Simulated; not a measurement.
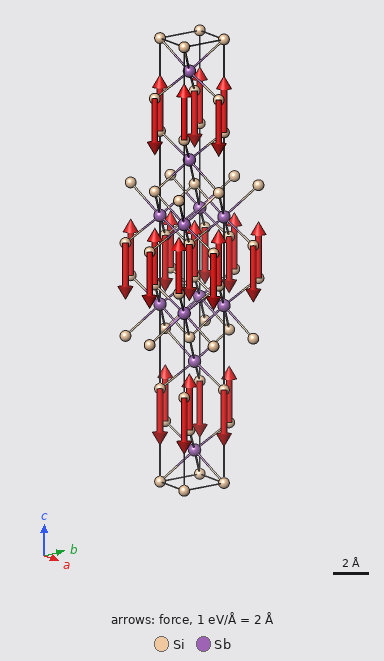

Starting geometry of crystalline Si$_{3}$Sb$_{2}$ (built on the tetradymite_166 type) (coarse preliminary run) with the computed forces as red arrows. The picture is a ball-and-stick view of the conventional cell (3 times the calculation's cell), seen slightly off an axis. Lengths and directions refer to the drawn axes.

Case: anti-tetradymite type (R-3m, No. 166).

Theory: DFT PBE, scalar-relativistic, plane waves, PAW.

Input
```yaml
crystal:
  lattice:
    - [1.8509624786, 1.0686536853, 8.5801499993]
    - [-1.8509624786, 1.0686536853, 8.5801499993]
    - [0.0, -2.1373073705, 8.5801499993]
  atoms:
    - { symbol: Si, position: [0.0, 0.0, 0.0] }
    - { symbol: Si, position: [0.2095, 0.2095, 0.2095] }
    - { symbol: Si, position: [0.7905, 0.7905, 0.7905] }
    - { symbol: Sb, position: [0.4, 0.4, 0.4] }
    - { symbol: Sb, position: [0.6, 0.6, 0.6] }
basis:
  ecutwfc: 420
kpoints:
  mp_grid: { grid: [6, 6, 6] }
hamiltonian:
  xc: pbe
scf:
  occupations: { method: gaussian, width: 0.1 }
  lower_state_search: "off"
output:
  forces: true
  stress: true
  eigenvalues: true
relax:
  adjacent_minimum: "off"
  f_tol: 0.04
  max_steps: 70
  cell: { stress_tol: 0.4 }
```

Command:
```bash
dft run input.yaml --threads 1 --pin off --max-ram 2560MiB --backend cpu --events-out ev --progress --plain --runs-dir out
```

> Is this structure relaxed? If not, where do the atoms go?

It isn't relaxed: the largest force vector, on Si atoms, is 1.66 eV/Å. The atoms end up moving mostly along the starting forces (cosine between the two patterns 1.00). After 7 accepted moves (8 points after the start) the energy has fallen by 1.412 eV per cell of the calculation. The largest force component goes from 1.7 to 0.021 eV/Å. Pressure: 9.92 GPa at the start and −0.02 GPa at the end. The SCF was repeated once at an unchanged geometry on a basis and grid sized afresh for the cell, which shifted the energy by 1.6 meV per cell of the calculation at most. The largest moves relative to the cell, 0.58 Å, are those of Si2 and Si3. Si3 goes along +c. Largest moves by element: Si 0.58 Å, Sb 0.02 Å. The volume changes by +5.4 %, with a = b 3.702 → 3.862 Å (+4.3 %), c 25.740 → 24.915 Å (−3.2 %). Some distances before and after: Si2–Si3 3.071 → 2.431 Å, Si2–Sb5 2.595 → 3.015 Å, Si1–Sb4 2.741 → 2.768 Å. New near contacts form: Si2–Si3 (3.07 → 2.43 Å). Among the angles between lasting bonds that change: Sb4–Si3–Sb4 91.0° → 79.7°, Si3–Sb4–Si3 91.0° → 79.7°, Si1–Sb4–Si3 91.9° → 95.8°. The space group stays R-3m (No. 166).

The PBE cell relaxation behind this (5 atoms in its input) needed 49 s (wall time) on one thread of Arm Neoverse V1, with a peak memory of 0.39 GiB. The host was shared, and the program was a development build.
